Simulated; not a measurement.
## NO on Fe(100): change of the work function

Aim: the work function of Fe(100) at several coverages of NO (hollow site), and the dipole that each adsorbate carries.

Calculated with an electronic-structure code; plane-wave DFT, PBE, built-in PAW, in the first sound run; inputs show where later runs differ.

### 1. Starting point

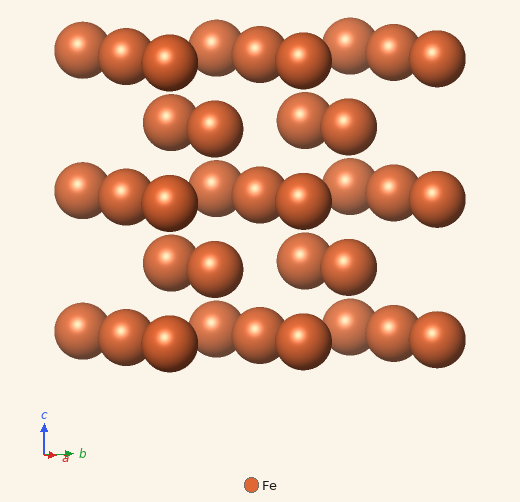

Start, viewed from the side, with the c axis up; iron orange. 2×2×1 cells are drawn. Some periodic images of atoms are drawn too.

The cell holds 5 atoms: 5 Fe. Its edges and angles: a = 2.870 Å, b = 2.870 Å, c = 23.740 Å, α = 90.0°, β = 90.0°, γ = 90.0°. Vacuum lies along c.

### 2. The clean slab

The bare slab comes first, as the zero from which every change is counted. The two lowest layers are held at bulk places and the upper ones relax. The dipole correction removes the false field that a one-sided slab makes across the periodic vacuum, so each face gets a flat vacuum level of its own.

input.yaml

```yaml
crystal:
  lattice:
    - [2.87, 0.0, 0.0]
    - [0.0, 2.87, 0.0]
    - [0.0, 0.0, 23.74]
  atoms:
    - { symbol: Fe, position: [0.0, 0.0, 0.3791069924], spin: 2.5 }
    - { symbol: Fe, position: [0.5, 0.5, 0.4395534962], spin: 2.5 }
    - { symbol: Fe, position: [0.0, 0.0, 0.5], spin: 2.5 }
    - { symbol: Fe, position: [0.5, 0.5, 0.5604465038], spin: 2.5 }
    - { symbol: Fe, position: [0.0, 0.0, 0.6208930076], spin: 2.5 }
magnetization:
  spin_polarized: true
kpoints:
  mp_grid: { grid: [10, 10, 1] }
hamiltonian:
  xc: pbe
scf:
  occupations: { method: fermi_dirac, width: 0.1 }
  convergence: { dr2_threshold: 1.0e-08 }
efield:
  axis: 3
  dipole_correction: true
  ramp_position: 0.97
  ramp_width: 0.06
relax:
  f_tol: 0.02
  max_steps: 60
  constraints: [{ sites: [0, 1] }]
output:
  write_potential: true
  write_density: true
  volumetric_format: npy
```

Started as:

```
$ dft run input.yaml --threads 4 --pin off --max-ram 12288MiB --backend cpu --events-out ev --progress --plain --runs-dir out
```

Numbers of over 12 decimals in the logs are rounded to 6 here.

What it wrote:

```text
Engine: dft, x86_64-unknown-linux-gnu
Pseudopotentials: kind: paw
Pseudopotential: Fe, paw, valence charge 16, recommended cutoff 420 eV (normal), Fe.paw
Functional definition: PBE
  parameter kappa = 0.804
  parameter beta = 0.066725
  exchange = pbe_x(kappa = kappa, mu = beta*pi^2/3)
  correlation = pbe_c(beta = beta)
Crystal: 5 atoms, lattice volume = 195.544 Å³
Basis set: ecut = 420 eV, 3827 PW (Γ), exchange–correlation on 40×40×320 points (8 copies of the dense FFT grid, shifted against one another)
Bands: 56, of which v1, the nominal top of the filled ones, is band 40 counted from 1 (39 counted from 0)
Symmetry: 8 space group operations
k-points: 21 of 100
Non-local potential: Fe, projectors of the file, l = 0: 3, l = 1: 2, l = 2: 3, l = 3: 1
PAW form: soft (Blöchl's): semilocal exchange-correlation on the pseudo side does not see the compensation charge
PAW one-centre angular grid: Fe, 590 points (default); XC on 64 Gauss nodes
Initial density: superposition of atomic densities (neutral atoms: chi_scale 0, normalization atom)
Starting moments: Σ|m| = 12.5 μB on 5 of 5 sites
Initial wavefunctions: pseudopotential atomic-orbital guess
Functional: x = pbe(κ = 0.804, μ = 0.219515), c = pbe(β = 0.066725)
SCF iter   1: F=—  HF=-22399.003503 eV  |F-HF|=—  |Δ(HF+E_count)|=         —  Δρ=4.37e-2 (↑1.80e-2 ↓4.37e-2)  dr2=1.35e1  dr2_m=1.15e0  M=12.634 μB ∫|m|=12.767 μB  β_m=1.00  ethr=3.10e-3  p=0.000 e·Å  D=1.69e-13 V/Å  ΔV_dip=-0.00 eV  dr2_dipole=4.20e-8  V_vac-E_F(+/−)=7.33/7.33 eV  ⟨swp⟩=10.5  Hψ=12217  notcnv=0  defer=27
Mixer restart at iter 1: flushing history
efield: sawtooth ramp at fractional position 0.9700 (set: `efield.ramp_position`, or a place that a band, a saddle search or an elastic batch's reference lends), width 0.0600; the density the first Hamiltonian is built on has a dipole p = 0.000 e·Å; the dipole correction subtracts the counter field D = 1.69e-13 V/Å, which shifts the + side's vacuum level by -0.00 eV against the − side's; the planar-averaged density in the ramp window peaks in size at 5.2e-7 e/Å³
preconditioner: auto → LDOS  [metal: Δε(μ)=0.007 eV  Ē_g=6.349 eV  σ=0.100 eV  W_gap=0.02  n_scr=44 (ndim 8)  ℏωp=16.8 eV  f_vac=0.612  D(μ)=7.07/eV (n_scr^D=62)]
spin=Collinear: LDOS preconditioning applied to the charge; magnetization (m = ρ↑ − ρ↓) channel mixes plain (no charge-response kernel on spin).
SCF iter   2: F=—  HF=-22397.245950 eV  |F-HF|=—  |Δ(HF+E_count)|=    1.76e0  Δρ=1.34e-2 (↑1.34e-2 ↓1.11e-2)  dr2=2.59e0  dr2_m=1.32e-1  M=12.888 μB ∫|m|=13.263 μB  β_m=0.36  ethr=3.10e-3  p=-0.000 e·Å  D=-2.88e-6 V/Å  ΔV_dip=0.00 eV  dr2_dipole=3.54e-10  V_vac-E_F(+/−)=5.73/5.73 eV  ⟨swp⟩=3.1  Hψ=4350  notcnv=0  defer=109
density mixer auto → msr1: a metal under ldos (density of states about μ 2.82 of a free-electron gas's, 44 screened modes)
SCF iter   3: F=—  HF=-22398.654337 eV  |F-HF|=—  |Δ(HF+E_count)|=    1.41e0  Δρ=6.93e-3 (↑6.93e-3 ↓4.42e-3)  dr2=2.25e-1  dr2_m=2.80e-2  M=12.936 μB ∫|m|=13.432 μB  β_m=0.46  ethr=3.10e-3  p=-0.000 e·Å  D=-2.69e-6 V/Å  ΔV_dip=0.00 eV  dr2_dipole=9.99e-11  V_vac-E_F(+/−)=4.59/4.59 eV  ⟨swp⟩=2.8  Hψ=3467  notcnv=0  defer=109
SCF iter   4: F=—  HF=-22399.651566 eV  |F-HF|=—  |Δ(HF+E_count)|=         —  Δρ=7.29e-3 (↑7.29e-3 ↓5.75e-3)  dr2=4.31e-2  dr2_m=6.48e-2  M=13.322 μB ∫|m|=13.873 μB  β_m=0.46  ethr=2.81e-4  p=-0.000 e·Å  D=-2.73e-6 V/Å  ΔV_dip=0.00 eV  dr2_dipole=8.08e-10  V_vac-E_F(+/−)=3.98/3.98 eV  ⟨swp⟩=3.2  Hψ=4234  notcnv=0  defer=104
SCF iter   5: F=—  HF=-22399.843924 eV  |F-HF|=—  |Δ(HF+E_count)|=   1.92e-1  Δρ=3.26e-3 (↑3.26e-3 ↓2.72e-3)  dr2=1.19e-2  dr2_m=1.36e-2  M=13.297 μB ∫|m|=13.869 μB  β_m=0.64  ethr=5.39e-5  p=0.000 e·Å  D=1.64e-7 V/Å  ΔV_dip=-0.00 eV  dr2_dipole=1.98e-10  V_vac-E_F(+/−)=3.79/3.79 eV  ⟨swp⟩=2.6  Hψ=4895  notcnv=0  defer=103
SCF iter   6: F=—  HF=-22399.878917 eV  |F-HF|=—  |Δ(HF+E_count)|=   3.50e-2  Δρ=2.03e-3 (↑2.03e-3 ↓1.44e-3)  dr2=5.84e-3  dr2_m=3.98e-3  M=13.344 μB ∫|m|=13.919 μB  β_m=0.73  ethr=1.49e-5  p=0.000 e·Å  D=4.42e-7 V/Å  ΔV_dip=-0.00 eV  dr2_dipole=3.62e-13  V_vac-E_F(+/−)=3.83/3.83 eV  ⟨swp⟩=2.6  Hψ=4731  notcnv=0  defer=105
SCF iter   7: F=—  HF=-22399.879975 eV  |F-HF|=—  |Δ(HF+E_count)|=   1.06e-3  Δρ=5.22e-4 (↑5.22e-4 ↓3.80e-4)  dr2=5.49e-4  dr2_m=1.84e-4  M=13.333 μB ∫|m|=13.913 μB  β_m=0.76  ethr=7.30e-6  p=0.000 e·Å  D=5.11e-7 V/Å  ΔV_dip=-0.00 eV  dr2_dipole=2.37e-12  V_vac-E_F(+/−)=3.82/3.82 eV  ⟨swp⟩=2.1  Hψ=4009  notcnv=0  defer=105
SCF iter   8: F=—  HF=-22399.880296 eV  |F-HF|=—  |Δ(HF+E_count)|=   3.21e-4  Δρ=2.46e-4 (↑2.46e-4 ↓2.37e-4)  dr2=2.20e-4  dr2_m=3.22e-5  M=13.336 μB ∫|m|=13.918 μB  β_m=0.72  ethr=6.87e-7  p=0.000 e·Å  D=2.51e-7 V/Å  ΔV_dip=-0.00 eV  dr2_dipole=1.37e-11  V_vac-E_F(+/−)=3.83/3.83 eV  ⟨swp⟩=3.4  Hψ=4943  notcnv=0  defer=106
SCF iter   9: F=—  HF=-22399.880313 eV  |F-HF|=—  |Δ(HF+E_count)|=   1.73e-5  Δρ=9.58e-5 (↑8.22e-5 ↓9.58e-5)  dr2=2.78e-5  dr2_m=8.75e-6  M=13.339 μB ∫|m|=13.921 μB  β_m=0.86  ethr=2.75e-7  p=0.000 e·Å  D=8.87e-8 V/Å  ΔV_dip=-0.00 eV  dr2_dipole=1.55e-11  V_vac-E_F(+/−)=3.83/3.83 eV  ⟨swp⟩=2.1  Hψ=3752  notcnv=0  defer=110
SCF iter  10: F=—  HF=-22399.880329 eV  |F-HF|=—  |Δ(HF+E_count)|=   1.57e-5  Δρ=6.14e-5 (↑6.14e-5 ↓2.52e-5)  dr2=1.06e-5  dr2_m=1.01e-6  M=13.340 μB ∫|m|=13.922 μB  β_m=0.75  ethr=3.47e-8  p=0.000 e·Å  D=8.05e-8 V/Å  ΔV_dip=-0.00 eV  dr2_dipole=2.32e-11  V_vac-E_F(+/−)=3.83/3.83 eV  ⟨swp⟩=2.1  Hψ=4072  notcnv=0  defer=110
SCF iter  11: F=—  HF=-22399.880327 eV  |F-HF|=—  |Δ(HF+E_count)|=   2.05e-6  Δρ=3.46e-5 (↑3.46e-5 ↓2.11e-5)  dr2=3.10e-6  dr2_m=4.92e-7  M=13.340 μB ∫|m|=13.922 μB  β_m=0.69  ethr=1.32e-8  p=-0.000 e·Å  D=-2.85e-9 V/Å  ΔV_dip=0.00 eV  dr2_dipole=5.06e-12  V_vac-E_F(+/−)=3.83/3.83 eV  ⟨swp⟩=2.4  Hψ=3920  notcnv=0  defer=110
SCF iter  12: F=—  HF=-22399.880327 eV  |F-HF|=—  |Δ(HF+E_count)|=   2.25e-7  Δρ=4.90e-6 (↑4.75e-6 ↓4.90e-6)  dr2=6.18e-8  dr2_m=2.70e-8  M=13.340 μB ∫|m|=13.922 μB  β_m=0.84  ethr=3.87e-9  p=0.000 e·Å  D=3.51e-8 V/Å  ΔV_dip=-0.00 eV  dr2_dipole=2.66e-12  V_vac-E_F(+/−)=3.84/3.84 eV  ⟨swp⟩=2.8  Hψ=3784  notcnv=0  defer=108
SCF iter  13: F=—  HF=-22399.880327 eV  |F-HF|=—  |Δ(HF+E_count)|=   9.23e-8  Δρ=1.65e-6 (↑1.65e-6 ↓1.07e-6)  dr2=9.77e-9  dr2_m=1.95e-9  M=13.340 μB ∫|m|=13.922 μB  β_m=0.87  ethr=7.72e-11  p=-0.000 e·Å  D=-3.43e-8 V/Å  ΔV_dip=0.00 eV  dr2_dipole=2.86e-12  V_vac-E_F(+/−)=3.84/3.84 eV  ⟨swp⟩=2.9  Hψ=4346  notcnv=0  defer=108
[...]
spin=Collinear: LDOS preconditioning applied to the charge; magnetization (m = ρ↑ − ρ↓) channel mixes plain (no charge-response kernel on spin).
SCF iter   2: F=—  HF=-22399.901306 eV  |F-HF|=—  |Δ(HF+E_count)|=   5.65e-3  Δρ=7.65e-4 (↑7.18e-4 ↓7.65e-4)  dr2=5.65e-3  dr2_m=1.54e-4  M=13.227 μB ∫|m|=13.785 μB  β_m=0.32  ethr=2.71e-5  p=0.001 e·Å  D=5.24e-4 V/Å  ΔV_dip=-0.01 eV  dr2_dipole=6.35e-4  V_vac-E_F(+/−)=3.82/3.83 eV  ⟨swp⟩=2.0  Hψ=3723  notcnv=0  defer=107
density mixer auto → msr1: a metal under ldos (density of states about μ 2.50 of a free-electron gas's, 44 screened modes)
SCF iter   3: F=—  HF=-22399.900967 eV  |F-HF|=—  |Δ(HF+E_count)|=   3.39e-4  Δρ=7.20e-4 (↑7.20e-4 ↓3.88e-4)  dr2=1.64e-3  dr2_m=3.29e-4  M=13.224 μB ∫|m|=13.780 μB  β_m=0.59  ethr=7.06e-6  p=0.001 e·Å  D=5.33e-4 V/Å  ΔV_dip=-0.01 eV  dr2_dipole=2.23e-4  V_vac-E_F(+/−)=3.82/3.83 eV  ⟨swp⟩=1.4  Hψ=2453  notcnv=0  defer=108
SCF iter   4: F=—  HF=-22399.901537 eV  |F-HF|=—  |Δ(HF+E_count)|=   5.70e-4  Δρ=3.39e-4 (↑3.39e-4 ↓1.78e-4)  dr2=2.35e-4  dr2_m=1.05e-4  M=13.220 μB ∫|m|=13.775 μB  β_m=0.69  ethr=2.05e-6  p=-0.000 e·Å  D=-7.00e-5 V/Å  ΔV_dip=0.00 eV  dr2_dipole=7.90e-5  V_vac-E_F(+/−)=3.83/3.83 eV  ⟨swp⟩=2.0  Hψ=3512  notcnv=0  defer=108
SCF iter   5: F=—  HF=-22399.901521 eV  |F-HF|=—  |Δ(HF+E_count)|=   1.63e-5  Δρ=1.20e-4 (↑8.78e-5 ↓1.20e-4)  dr2=3.60e-5  dr2_m=8.21e-6  M=13.220 μB ∫|m|=13.776 μB  β_m=0.72  ethr=2.94e-7  p=-0.001 e·Å  D=-6.31e-4 V/Å  ΔV_dip=0.01 eV  dr2_dipole=3.02e-7  V_vac-E_F(+/−)=3.85/3.83 eV  ⟨swp⟩=2.5  Hψ=4012  notcnv=0  defer=108
SCF iter   6: F=—  HF=-22399.901529 eV  |F-HF|=—  |Δ(HF+E_count)|=   8.21e-6  Δρ=1.37e-4 (↑1.37e-4 ↓4.35e-5)  dr2=3.25e-5  dr2_m=8.17e-6  M=13.219 μB ∫|m|=13.774 μB  β_m=0.62  ethr=4.50e-8  p=-0.001 e·Å  D=-8.21e-4 V/Å  ΔV_dip=0.02 eV  dr2_dipole=1.75e-6  V_vac-E_F(+/−)=3.85/3.83 eV  ⟨swp⟩=2.6  Hψ=4441  notcnv=0  defer=107
SCF iter   7: F=—  HF=-22399.901519 eV  |F-HF|=—  |Δ(HF+E_count)|=   1.03e-5  Δρ=2.52e-5 (↑2.52e-5 ↓1.43e-5)  dr2=9.01e-7  dr2_m=5.90e-7  M=13.220 μB ∫|m|=13.774 μB  β_m=0.75  ethr=4.06e-8  p=-0.001 e·Å  D=-9.66e-4 V/Å  ΔV_dip=0.02 eV  dr2_dipole=1.26e-7  V_vac-E_F(+/−)=3.85/3.83 eV  ⟨swp⟩=2.4  Hψ=3818  notcnv=0  defer=107
SCF iter   8: F=—  HF=-22399.901519 eV  |F-HF|=—  |Δ(HF+E_count)|=   3.89e-7  Δρ=1.53e-5 (↑1.53e-5 ↓1.23e-5)  dr2=8.65e-7  dr2_m=1.17e-7  M=13.220 μB ∫|m|=13.774 μB  β_m=0.63  ethr=1.13e-9  p=-0.001 e·Å  D=-1.03e-3 V/Å  ΔV_dip=0.02 eV  dr2_dipole=2.43e-8  V_vac-E_F(+/−)=3.86/3.83 eV  ⟨swp⟩=2.6  Hψ=4448  notcnv=0  defer=107
SCF iter   9: F=—  HF=-22399.901519 eV  |F-HF|=—  |Δ(HF+E_count)|=   8.37e-8  Δρ=4.37e-6 (↑2.91e-6 ↓4.37e-6)  dr2=6.64e-8  dr2_m=1.32e-8  M=13.220 μB ∫|m|=13.774 μB  β_m=0.62  ethr=1.08e-9  p=-0.001 e·Å  D=-1.05e-3 V/Å  ΔV_dip=0.02 eV  dr2_dipole=5.79e-9  V_vac-E_F(+/−)=3.86/3.83 eV  ⟨swp⟩=2.2  Hψ=3660  notcnv=0  defer=107
SCF iter  10: F=—  HF=-22399.901519 eV  |F-HF|=—  |Δ(HF+E_count)|=   1.80e-8  Δρ=3.85e-6 (↑3.85e-6 ↓1.51e-6)  dr2=3.15e-8  dr2_m=3.97e-9  M=13.220 μB ∫|m|=13.774 μB  β_m=0.51  ethr=8.30e-11  p=-0.001 e·Å  D=-1.05e-3 V/Å  ΔV_dip=0.02 eV  dr2_dipole=2.82e-10  V_vac-E_F(+/−)=3.86/3.83 eV  ⟨swp⟩=2.7  Hψ=4181  notcnv=0  defer=107
SCF iter  11: F=—  HF=-22399.901519 eV  |F-HF|=—  |Δ(HF+E_count)|=   7.31e-9  Δρ=7.36e-7 (↑7.36e-7 ↓6.38e-7)  dr2=1.20e-9  dr2_m=3.54e-10  M=13.220 μB ∫|m|=13.774 μB  β_m=0.50  ethr=3.94e-11  p=-0.001 e·Å  D=-1.06e-3 V/Å  ΔV_dip=0.03 eV  dr2_dipole=1.79e-12  V_vac-E_F(+/−)=3.86/3.83 eV  ⟨swp⟩=2.6  Hψ=3940  notcnv=0  defer=107
SCF iter  12: F=-22399.901519 eV  HF=-22399.901519 eV  |F-HF|=2.85e-9  |Δ(HF+E_count)|=   6.87e-9  Δρ=1.27e-6 (↑3.92e-7 ↓1.27e-6)  dr2=7.23e-9  dr2_m=5.33e-10  M=13.220 μB ∫|m|=13.774 μB  ethr=1.49e-12  p=-0.001 e·Å  D=-1.05e-3 V/Å  ΔV_dip=0.03 eV  dr2_dipole=5.05e-10  V_vac-E_F(+/−)=3.86/3.83 eV  ⟨swp⟩=5.6  Hψ=12961  notcnv=0
SCF 3 converged in 12 iterations: F = -22399.901519 eV  dr2 = 7.23e-9
relax step   3: F+E_penalty+E_count = -22399.90151914 eV  Δ(F+E_penalty+E_count) = -6.180e-3 eV  max|allowed force component| = 1.745e-2 eV/Å  Δτ_max = 0.0544 Å  (12 SCF iters, accepted)
NSCF: frozen V_eff on 21 k-points
the band table was solved once a step of the walk had ended and its energy, with any forces and stress, was formed, with the checks that follow a solve (13229 applications of the Hamiltonian). They found nothing against the state; the energy, forces and stress were not computed again (output.eigenvalues in the input reference)
WARN: The output density's exchange-correlation potential varies sharply where the density is thin. Do not read a vacuum level from v_tot or v_xc, or from such a field of the output density. On a cell that repeats whose density bears no net charge and no dipole along the vacuum's axis use v_es (v_loc + v_h of the components); under efield.dipole_correction with no amplitude use v_es + v_field, which holds any externa [...]
SCF converged after 12 iterations
Magnetization: 13.2196 μB (46.6098 up, 33.3902 down)
Absolute magnetization: 13.7748 μB (∫|ρ↑−ρ↓|, with the PAW one-centre terms)
Spin contamination: 0.2269 ħ² per cell (⟨S²⟩ above its minimum at these occupations)
Per-site moments (μB) at R_I (Å): [(2.971256, 1.025266), (2.378408, 1.021197), (2.502535, 1.021197), (2.306178, 1.004050), (2.917646, 1.004050)]
Free energy (F): -22399.901519 eV
Harris-Foulkes:  -22399.901519 eV  (|F-HF|=2.85e-9)
Internal energy: -22399.717438 eV  (E = F + TS)
E sigma→0 (E₀):  -22399.809478 eV
Entropy (-TS):   -0.184082 eV (-36.816 meV/atom)
Fermi energy:    2.830637 eV
Dipole field:    D = -0.001085 V/Å  (p = -0.001173 e·Å, saw-weighted, corrected)
Work function:   Φ+ = 3.8562 eV   Φ− = 3.8304 eV
Levels:          The Fermi level and band energies are counted from a zero that moves with the ramp; work functions are not
--- Per-component energies (eV) ---
  E_band       = -2318.881883
  E_kinetic    = 1740.074473
  E_local      = -149140.456422  (includes V_loc(G=0)·N_el)
  E_nonlocal   = 1108.494207
  E_hartree    = 73116.069739
  E_xc         = -582.133587
  E_vxc        = -749.021386  (∫ρ·V_xc dr)
  E_paw        = -6841.218718  (= ΣΔE_a)
  E_vpaw       = -1510.109334  (= ΣTr[D̂ρ^β])
  E_aug_tail   = 0.004031  (compensation charges beyond the density's cutoff)
  E_efield     = 0.000001  (sawtooth field / dipole correction)
  E_vefield    = -0.002344  (∫n·V_field dr)
  E_ewald      = 58199.448839
  E_smearing   = -0.184082  (= −TS)
  E_closure    = -0.000000  (closes the sum)
  Σ components = -22399.901519   (vs F -22399.901519, Δ=0.00e0)
--- Forces (eV/Å), atoms counted from 1 ---
  atom   1  Fe    -0.00000000     0.00000000     0.44640979
  atom   2  Fe     0.00000000     0.00000000    -0.44527161
  atom   3  Fe    -0.00000000     0.00000000    -0.00422110
  atom   4  Fe    -0.00000000     0.00000000    -0.01435387
  atom   5  Fe    -0.00000000     0.00000000     0.01744714
  max |Σ_I F_I| component: 1.04e-5 eV/Å
--- Band table (eV; the first three rows and the last of 42) ---
  k-point 0 ↑: bands = [... 36 lower, 0.7054, 0.8088, 0.9244, 1.2657, 1.4139, 1.4694, 1.4694, 1.8781, ... 12 higher]
  k-point 1 ↑: bands = [... 36 lower, 0.9404, 0.9430, 0.9953, 1.1268, 1.4384, 1.4458, 1.7296, 1.8519, ... 12 higher]
  k-point 2 ↑: bands = [... 36 lower, 1.0355, 1.0810, 1.1540, 1.3622, 1.4440, 1.4691, 1.8594, 1.8829, ... 12 higher]
  k-point 20 ↓: bands = [... 36 lower, 4.1769, 4.5081, 4.6201, 4.6580, 4.6787, 4.7452, 4.7685, 4.8144, ... 12 higher]
--- Relaxed structure (3 steps of the walk, 3 accepted, 0 SCFs on fresh bases) ---
  F+E_penalty+E_count = -22399.90151914 eV   max|allowed force component| = 1.745e-2 eV/Å
  atoms:
    - { symbol: Fe, position: [0.0, 0.0, 0.3791069924] }
    - { symbol: Fe, position: [0.5, 0.5, 0.4395534962] }
    - { symbol: Fe, position: [0, 0.0, 0.499278] }
    - { symbol: Fe, position: [0.5, 0.5, 0.559881] }
    - { symbol: Fe, position: [0, 0.0, 0.616492] }
```

The job ended after 35 s (4 threads of Intel Xeon 6975P-C (Granite Rapids), shared host; peak memory 0.86 GiB; 2.1 min of CPU time).

The steps of the relaxation:

| step | energy less that of the first step (eV) | largest force component (eV/Å) |
| --- | --- | --- |
| 1 | 0.0000 | 0.4526 |
| 2 | -0.0150 | 0.2499 |
| 3 | -0.0212 | 0.0174 |

Forces are held to the 8 operations that the run works with; a distortion that breaks them can't arise in this run.

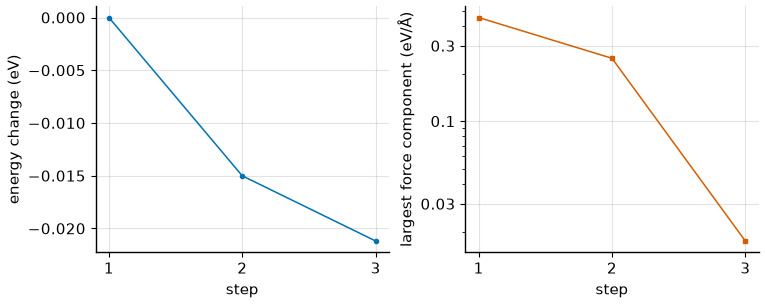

Energy and largest force along the relaxation.

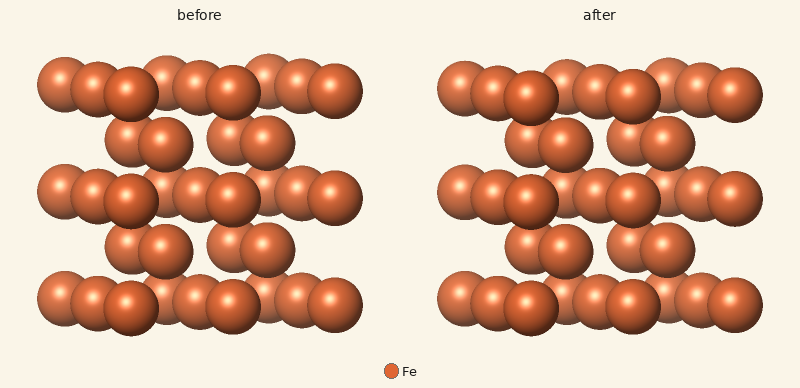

Before and after, at one scale.

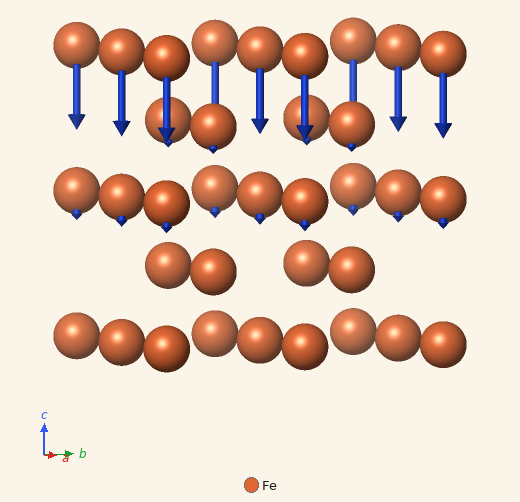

Displacements in the relaxation, exaggerated; the longest in the cell stands for 0.10 Å. 2×2×1 cells are drawn. Some periodic images of atoms are drawn too.

The atoms that moved most (Å):

| atom | dx | dy | dz | length |
| --- | --- | --- | --- | --- |
| Fe5 | 0.000 | 0.000 | -0.104 | 0.104 |
| Fe3 | 0.000 | 0.000 | -0.017 | 0.017 |
| Fe4 | 0.000 | 0.000 | -0.013 | 0.013 |

The relaxed structure:

```xyz
5
Lattice="2.8700 0.0000 0.0000 0.0000 2.8700 0.0000 0.0000 0.0000 23.7400" Properties=species:S:1:pos:R:3
Fe    0.0000    0.0000    9.0000
Fe    1.4350    1.4350   10.4350
Fe    0.0000    0.0000   11.8528
Fe    1.4350    1.4350   13.2916
Fe    0.0000    0.0000   14.6355
```

This step gave:

| Quantity | Value |
| --- | --- |
| energy at zero smearing | -22399.8095 eV |
| total moment | 13.22 μB |
| site moments | 2.971, 2.378, 2.503, 2.306, 2.918 μB |
| work function, upper face | 3.856 eV |
| work function, lower face | 3.830 eV |
| dipole along the normal | -0.001173 e·Å |
| step between the vacuum levels | 0.02577 eV |

(Continued in part 2 of 6.)

[Logs are printed without paths, hosts, clocks, repeated set-up lines and the standing remarks that a program may print on its own settings, such as how far it seeks lower states.]

[Hosts, paths, dates, database ids (printed as entryN), source tags and the programs' standing remarks are cut or masked in the printed files.]

[Maps of the electrostatic potential energy from the program leave out the sawtooth potential of an applied field or a dipole correction, so their vacuum need not be flat; planar profiles and work functions include it.]
